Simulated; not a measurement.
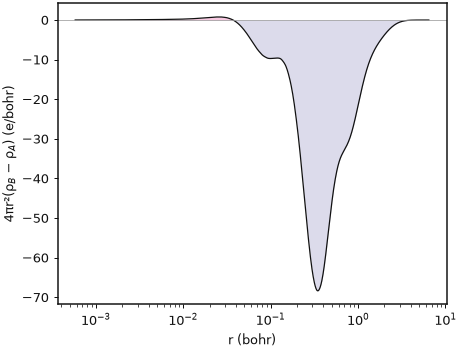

Two charge states of francium were computed: Fr⁴⁺ in [Xe] 4f14 5d10 6s2 6p3 (6p1/2: 2, 6p3/2: 1); Fr⁵⁰⁺ in [Kr] 4d1 (4d3/2: 1). Theory: Dirac Kohn-Sham, relativistic LDA (MacDonald-Vosko exchange, VWN5 correlation), spin-unpolarised, spherical densities, finite nucleus (computed with the in-house radial solver).

The plot shows the radial density of run B less that of run A; on the logarithmic r axis, areas aren't charges.

### Which run is A and which is B? Where does the charge move?

A is Fr⁴⁺ in [Xe] 4f14 5d10 6s2 6p3 (6p1/2: 2, 6p3/2: 1); B is Fr⁵⁰⁺ in [Kr] 4d1 (4d3/2: 1). B holds hardly more charge than A anywhere and 46 electrons fewer where it is negative (most at r = 0.35 bohr), a net change of −46. The energy of B less that of A is 49.20 keV.

Run times: of two timed runs behind this, the shorter took 0.1 s of wall time and the longer 0.17 s, on one thread (processor not recorded).
